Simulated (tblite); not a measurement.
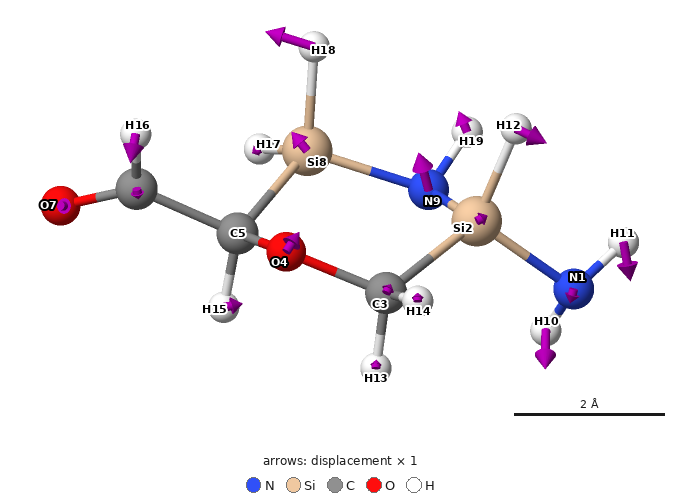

This is a relaxation of C3H10N2O2Si2. The starting structure is drawn; purple arrows show the displacements, at their true length. The two geometries are superimposed by the best rigid fit.

Style: ball-and-stick. Shown from a free direction.

All numbers below come from GFN2-xTB geometry optimisation, gas phase in tblite 0.8.0. 

### What happened in the run?

The largest move after the best rigid fit is that of an H atom, 0.69 Å. Largest moves by element: H 0.69 Å, N 0.58 Å, O 0.34 Å, Si 0.34 Å, C 0.16 Å. Near-neighbour distances that change, for instance: Si–Si 2.772 → 3.127 Å, C–O 1.463 → 1.413 Å, N–Si 1.703 → 1.751 Å, C–C 1.516 → 1.470 Å. Bond angles that change, for instance: Si–N–Si 108.1° → 128.1°, N–Si–N 96.2° → 115.4°, Si–N–H 106.1° → 120.8°. Among other motions, torsion angles change about C–O by about 20°. Over 136 geometry steps the energy falls by 104.8 kJ/mol.

The GFN2-xTB geometry optimisation behind this (19 atoms in its input) took 1.3 s on one thread of Arm Neoverse V1, with a peak memory of 0.18 GiB. The host was shared with other jobs, which can slow a run.
